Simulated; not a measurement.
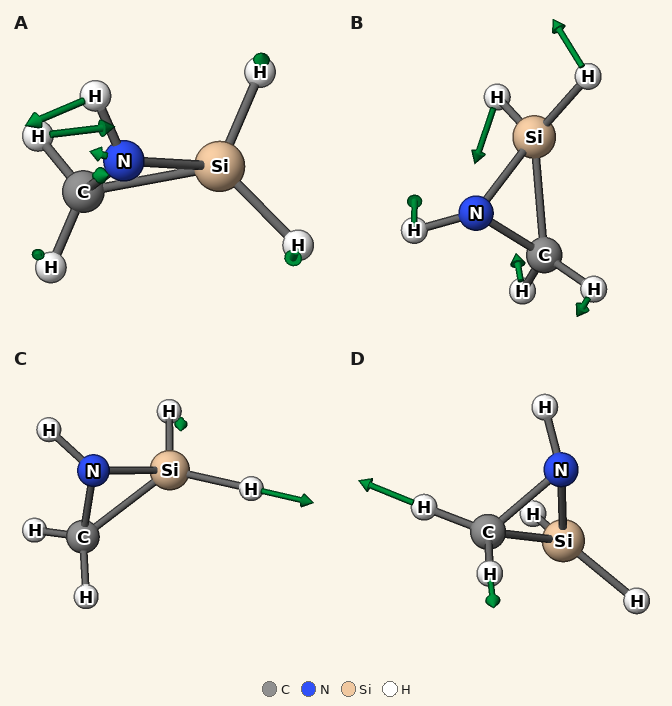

4 normal modes of one molecule or complex, as arrows. Harmonic vibrations computed with RKS PBE0-D4/def2-TZVP at a stationary point of the same level.

### Match the panels to the wavenumbers 544 cm⁻¹, 780 cm⁻¹, 2268 cm⁻¹, 3093 cm⁻¹.

A: 780 cm⁻¹
B: 544 cm⁻¹, angle bending
C: 2268 cm⁻¹, Si–H stretching
D: 3093 cm⁻¹, in-phase stretching of 2 C–H bonds

Time and hardware: the PBE0-D4/def2-TZVP vibrational analysis behind this (8 atoms in its input) needed 72 s of wall time on 2 threads of Arm Neoverse V1. The host was shared, and the program was a development build.
